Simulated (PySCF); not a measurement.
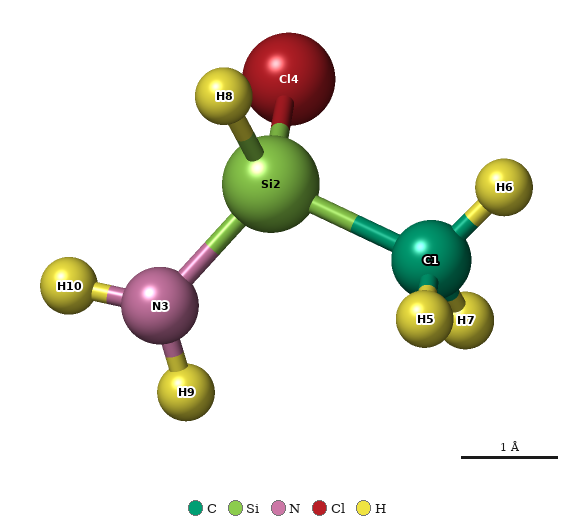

**Figure 1.** The starting structure (ball-and-stick view, seen at a tilt; atoms are numbered from 1 in the order of the input).

## Run report: CH6ClNSi, geometry relaxation

CH6ClNSi, computed with PBE0-D3(BJ)/def2-SVPD geometry optimisation, gas phase (PySCF 2.14.0).

The input
```
{"job": {"xc": "PBE0", "basis": "def2-SVPD", "d3": "d3bj", "grid": 2, "kind": "geom"}, "charge": 0, "multiplicity": 1}
C     -0.279264    -0.906482     1.041191
Si     0.540098     0.440112    -0.007200
N     -0.573302     0.885087    -1.238647
Cl     2.306788    -0.280296    -0.737710
H     -1.237292    -0.568245     1.421459
H      0.340054    -1.168051     1.893592
H     -0.448362    -1.815384     0.469670
H      0.859522     1.659702     0.727762
H     -1.202860     0.201980    -1.626352
H     -0.305383     1.551576    -1.943766
```

The first line tells a small driver script what to run in PySCF; the rest is the geometry in Å.

Run on 1 CPU thread, shared host.

Launched with:
```bash
OMP_NUM_THREADS=1 python <driver script> task.json out
```

What the program printed
```
step   0  E = -845.58482159  max force = 0.028068
step   1  E = -845.58756125  max force = 0.008080
step   2  E = -845.58785902  max force = 0.004989
step   3  E = -845.58793512  max force = 0.001084
step   4  E = -845.58794612  max force = 0.000369
optimisation converged
```

Trajectory as extended XYZ (Å, eV, eV/Å), 5 frames, from step=0 to step=4
```
10
Properties=species:S:1:pos:R:3:forces:R:3 step=0 energy=-23009.53499
C    -0.2793   -0.9065    1.0412    0.4934   0.6178  -0.4063
Si    0.5401    0.4401   -0.0072   -1.4433  -0.4695   0.4625
N    -0.5733    0.8851   -1.2387    0.0043   0.0123  -0.0141
Cl    2.3068   -0.2803   -0.7377    0.9367  -0.3649  -0.3214
H    -1.2373   -0.5683    1.4215   -0.4644   0.2562   0.1467
H     0.3401   -1.1681    1.8936    0.3234  -0.1055   0.3515
H    -0.4484   -1.8154    0.4697   -0.0133  -0.3405  -0.3256
H     0.8595    1.6597    0.7278    0.2674   0.3690   0.3274
H    -1.2029    0.2020   -1.6263   -0.1245  -0.2110  -0.0822
H    -0.3054    1.5516   -1.9438    0.0204   0.2362  -0.1384
10
Properties=species:S:1:pos:R:3:forces:R:3 step=1 energy=-23009.60954
C    -0.2069   -0.6867    1.2203   -0.1104  -0.0500  -0.0819
Si    0.4824    0.5900    0.0519    0.4155  -0.1686   0.0615
N    -0.6353    0.9378   -1.2085    0.0159  -0.0259   0.0330
Cl    2.3334   -0.1812   -0.6784   -0.3022   0.0909   0.1014
H    -1.1626   -0.3414    1.6449    0.0252   0.0065  -0.0262
H     0.4829   -0.8981    2.0496    0.0519   0.0588  -0.0626
H    -0.3887   -1.6353    0.6911   -0.0049   0.0216   0.0153
H     0.8916    1.8476    0.7308   -0.0907   0.0428  -0.0851
H    -1.1317    0.1811   -1.6641    0.0132   0.0447   0.0168
H    -0.4537    1.6937   -1.8568   -0.0136  -0.0209   0.0279
10
Properties=species:S:1:pos:R:3:forces:R:3 step=2 energy=-23009.61765
C    -0.2081   -0.6880    1.2134   -0.0649  -0.0337   0.0003
Si    0.4899    0.5878    0.0581    0.2566  -0.0858  -0.0341
N    -0.6307    0.9335   -1.1974   -0.0198   0.0047  -0.0177
Cl    2.3264   -0.1877   -0.6716   -0.1561   0.0546   0.0691
H    -1.1633   -0.3405    1.6351    0.0155   0.0046   0.0035
H     0.4880   -0.8912    2.0384    0.0197   0.0037  -0.0032
H    -0.3880   -1.6366    0.6850    0.0081   0.0139   0.0007
H     0.8819    1.8607    0.7149   -0.0386   0.0234  -0.0164
H    -1.1311    0.1794   -1.6504   -0.0066   0.0100  -0.0057
H    -0.4536    1.6903   -1.8447   -0.0138   0.0046   0.0035
10
Properties=species:S:1:pos:R:3:forces:R:3 step=3 energy=-23009.61972
C    -0.2069   -0.6900    1.2124   -0.0067   0.0118   0.0181
Si    0.4959    0.5850    0.0582    0.0557  -0.0170  -0.0479
N    -0.6287    0.9312   -1.1959   -0.0048  -0.0086  -0.0102
Cl    2.3234   -0.1909   -0.6630   -0.0305   0.0142   0.0216
H    -1.1604   -0.3404    1.6347    0.0038   0.0017   0.0104
H     0.4932   -0.8901    2.0351   -0.0011  -0.0124   0.0050
H    -0.3855   -1.6381    0.6842    0.0024  -0.0022  -0.0069
H     0.8731    1.8680    0.7040   -0.0077   0.0049   0.0102
H    -1.1337    0.1804   -1.6491   -0.0044  -0.0014  -0.0057
H    -0.4591    1.6925   -1.8397   -0.0067   0.0089   0.0055
10
Properties=species:S:1:pos:R:3:forces:R:3 step=4 energy=-23009.62002
C    -0.2051   -0.6898    1.2130    0.0064   0.0129   0.0097
Si    0.4974    0.5841    0.0561   -0.0065   0.0043  -0.0190
N    -0.6292    0.9288   -1.1974    0.0050  -0.0145  -0.0044
Cl    2.3241   -0.1898   -0.6599    0.0041   0.0010   0.0027
H    -1.1571   -0.3392    1.6378    0.0019   0.0006   0.0051
H     0.4964   -0.8912    2.0345   -0.0014  -0.0091   0.0000
H    -0.3848   -1.6376    0.6846   -0.0033  -0.0022  -0.0027
H     0.8690    1.8691    0.7018   -0.0018   0.0009   0.0048
H    -1.1344    0.1790   -1.6519    0.0003  -0.0002  -0.0024
H    -0.4648    1.6941   -1.8379   -0.0046   0.0064   0.0062
```

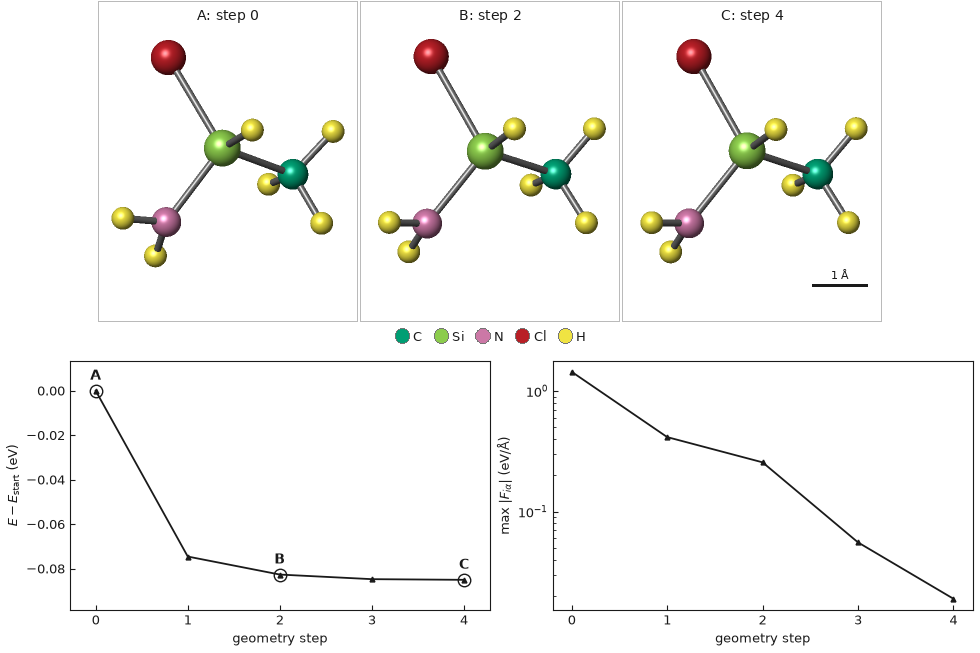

**Figure 2.** Frames of the relaxation (ball-and-stick view, seen at a tilt) above the curves, on which the letters mark them (steps are counted from 0).

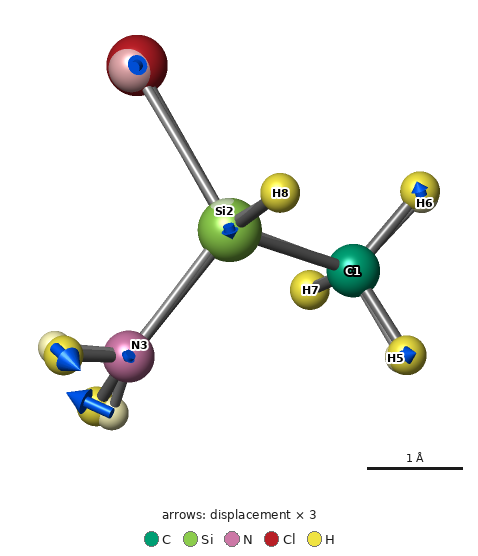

**Figure 3.** Start (faint) and end (solid) with the displacements as blue arrows, magnified 3 times (ball-and-stick view, seen at a tilt). The two geometries are laid on each other by the best rigid fit. H9 moves most after the best rigid fit: 0.19 Å. Largest moves by element: H 0.19 Å, Cl 0.08 Å, Si 0.06 Å, N 0.04 Å, C 0.02 Å. Among the contacts that change: Si2–Cl4 2.043 → 2.109 Å, C1–Si2 1.893 → 1.859 Å, Si2–H8 1.459 → 1.485 Å, C1–H5 1.085 → 1.100 Å. Among the angles that change: C1–Si2–N3 107.5° → 110.1°, Cl4–Si2–H8 106.6° → 104.4°, C1–Si2–Cl4 108.8° → 106.7°. The energy falls by 0.085 eV in 4 geometry steps. Largest force component: 1.4 eV/Å at the start, 0.019 eV/Å at the end. (Atoms are counted from 1 in the order of the input.)

Results in brief

| quantity | value |
| --- | --- |
| outcome | converged |
| total energy | −845.587946 hartree |
| dipole moment | 2.25 D |
| point group | C1 |
| wall time | 38 s |
| peak memory | 0.6 GiB |

Hardware used: one thread of Arm Neoverse V1. The machine was shared with other jobs.
